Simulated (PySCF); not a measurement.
**C₄H₁₃FOSi₃: density, localisation and related maps**

```xyz
22

C    -2.9223    0.6273   -0.9752
Si   -1.9263    0.7279    0.6464
C    -2.2244   -0.8690    1.6478
Si    0.3455    1.0318    0.2468
C     1.0293   -0.4980   -0.7330
F     0.2709   -0.6108   -1.9126
Si    2.8784   -0.5032   -1.1959
C     3.8159   -0.7215    0.4641
O     3.2720   -0.7928    1.5372
H    -2.5198   -0.1341   -1.6377
H    -3.9669    0.3884   -0.7947
H    -2.8891    1.5715   -1.5109
H    -2.4717    1.8511    1.4389
H    -1.6581   -0.8605    2.5748
H    -3.2730   -0.9890    1.9057
H    -1.9250   -1.7516    1.0886
H     0.6735    2.1819   -0.6124
H     1.2058    1.1312    1.4281
H     0.7977   -1.4112   -0.1717
H     3.2434   -1.6309   -2.0589
H     3.3093    0.7612   -1.7950
H     4.9246   -0.7893    0.4189
```

Geometry: GFN2-xTB.

Computed with PySCF 2.14.0, PBE0/pcSseg-1, SCF density, gas phase, non-relativistic.

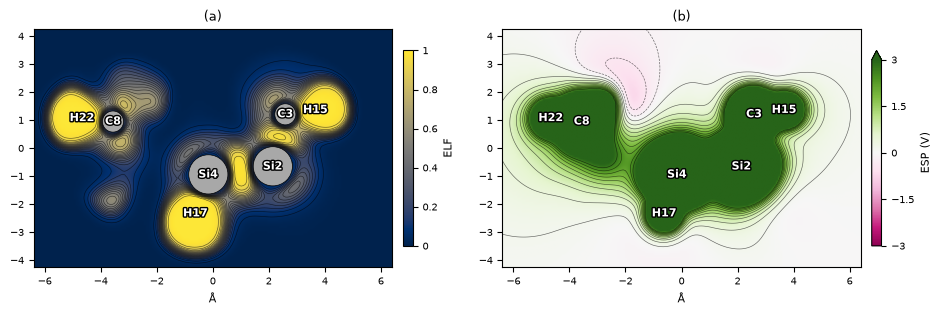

Figure 1. (a) electron localisation function; (b) molecular electrostatic potential on the plane of atoms Si2, C3 and H15. Grey discs cover the atomic cores in the ELF map.

**Interpret the plot.**

Atoms in the plane: Si, C and H.
C–Si (1.91 Å): the ELF peaks at about 0.95 between the atoms, as expected for a shared electron pair.
Si–Si (2.33 Å): the ELF peaks at about 1 between the atoms (a shared electron pair).
C–H (1.09 Å): the ELF climbs to about 1 towards the hydrogen, as it does in any bond to H (a covalent bond by its length).
Si–H (1.47 Å): the ELF climbs to about 1 towards the hydrogen.
In this plane, outside the dense part of the molecule, the potential is most negative (−0.7 V) near O9, which lies off the plane.

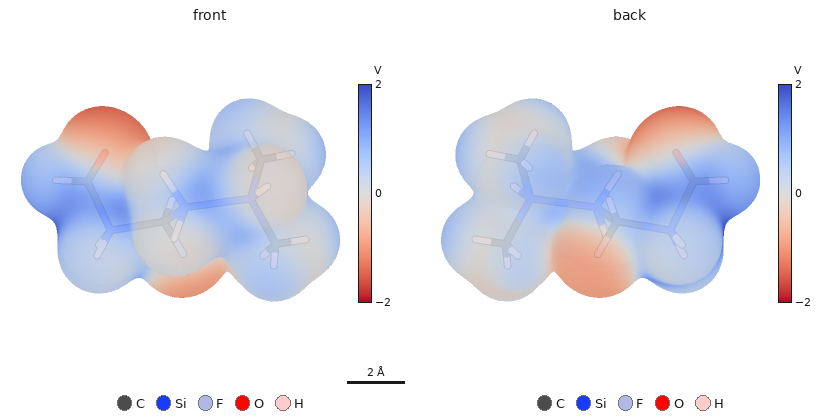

Figure 2. The electrostatic potential painted on the density surface at 0.002 e/bohr³, seen from the front and from behind; the colour scale runs from red (negative) to blue (positive).

**Where is the surface potential most negative and most positive?**

The most negative region (about −1.4 V) lies over O9, the most positive (about +1.7 V) over Si7. O9 is a likely acceptor of a hydrogen bond.

**What dipole moment does the calculation give?**

Its dipole moment is 0.97 D.

Cost: the PBE0/pcSseg-1 NMR shielding run behind this (22 atoms in its input) took 70 s of wall time on one thread of Arm Neoverse V2, with a peak memory of 1.1 GiB. The host was shared with other jobs, which can slow a run.
